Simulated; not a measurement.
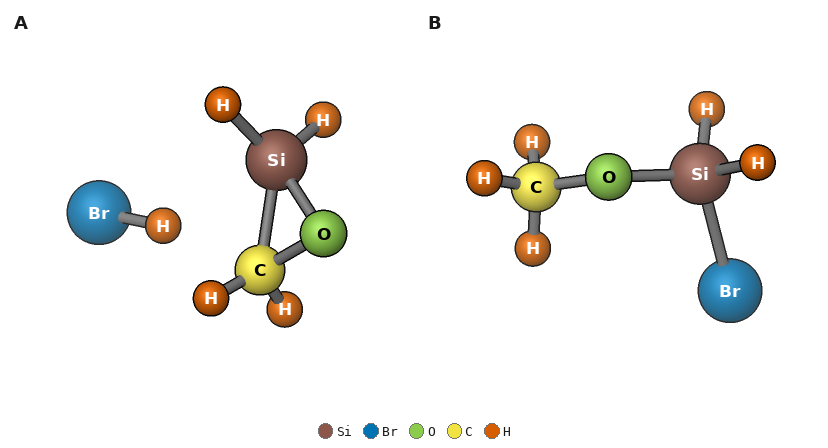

2 stationary structures of one formula. Geometries: PBE0-D4/def2-TZVP. Electronic energies: CCSD(T)/CBS (MP2 limit from def2-TZVPP and def2-QZVPP plus CCSD(T) − MP2), without zero-point energy. Each is one conformer, not always the lowest.

### Rank them by energy, lowest first.

B is lowest (a minimum); A lies 2.956 eV above it (a minimum).

Give E(B) − E(A) in eV at these levels too: B3LYP-D4/def2-TZVPP; PBE0-D4/def2-TZVP; ωB97M-V/def2-TZVPP; PBE-D4/def2-SVP; BLYP-D4/def2-TZVPP; RHF/STO-3G; B3LYP-D4/6-31G; ωB97X-V/def2-TZVPP.

| level | E(B) − E(A) (eV) |
| --- | --- |
| B3LYP-D4/def2-TZVPP | −2.907 |
| PBE0-D4/def2-TZVP | −2.908 |
| ωB97M-V/def2-TZVPP | −2.934 |
| PBE-D4/def2-SVP | −2.774 |
| BLYP-D4/def2-TZVPP | −2.732 |
| RHF/STO-3G | −3.940 |
| B3LYP-D4/6-31G | −3.004 |
| ωB97X-V/def2-TZVPP | −2.960 |

Timing: 16 of the runs behind this (inputs of 9 atoms) needed 0.15 s to 2 min of wall time each (median 2.2 s), on 4 threads of Arm Neoverse V1. The hosts were shared with other jobs. The program was a development build.
